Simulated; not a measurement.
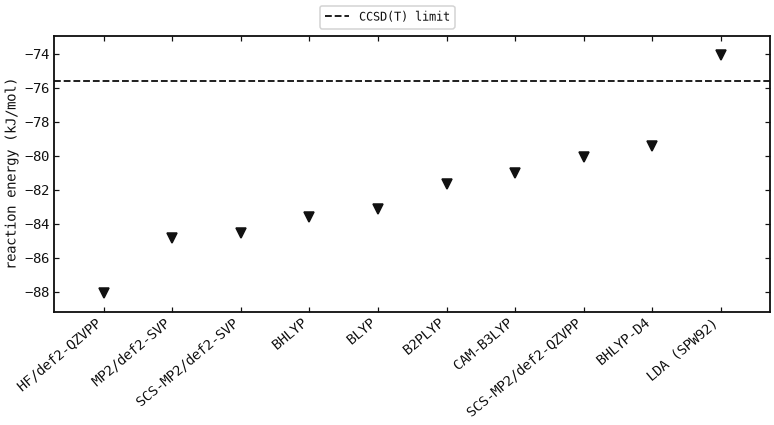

Electronic reaction energy of C₂H₄BClF₂ (CC(Cl)B(F)F) + HCl (Cl) → BClF₂ (FB(F)Cl) + C₂H₅Cl (CCCl) (SMILES in brackets) at several levels (functionals in def2-TZVPP unless a basis is named), isolated molecules at PBE0-D4 triple-zeta geometries, minima by their frequencies, no zero-point or thermal terms. The line is frozen-core CCSD(T) at the basis limit (MP2 extrapolated from triple and quadruple zeta, plus CCSD(T) less MP2 in a smaller set). B2PLYP holds a correlation term that converges slowly with the basis, so part of the distance to the limit is basis error. No dispersion term is added to BHLYP, BLYP, B2PLYP and CAM-B3LYP. The distance of MP2/def2-SVP, SCS-MP2/def2-SVP and SCS-MP2/def2-QZVPP to the limit includes basis error.

What range do the values span, the line included?

From −88.0 kJ/mol (HF/def2-QZVPP) to −74.1 kJ/mol (LDA (SPW92)).

Give the values.

| level | kJ/mol | less CCSD(T) limit |
| --- | --- | --- |
| HF/def2-QZVPP | −88.0 | −12.4 |
| MP2/def2-SVP | −84.8 | −9.2 |
| SCS-MP2/def2-SVP | −84.6 | −9.0 |
| BHLYP | −83.6 | −8.0 |
| BLYP | −83.1 | −7.5 |
| B2PLYP | −81.7 | −6.1 |
| CAM-B3LYP | −81.0 | −5.4 |
| SCS-MP2/def2-QZVPP | −80.1 | −4.5 |
| BHLYP-D4 | −79.4 | −3.8 |
| LDA (SPW92) | −74.1 | 1.5 |
| CCSD(T) limit | −75.6 | 0.0 |

Note: one conformer of each flexible molecule.
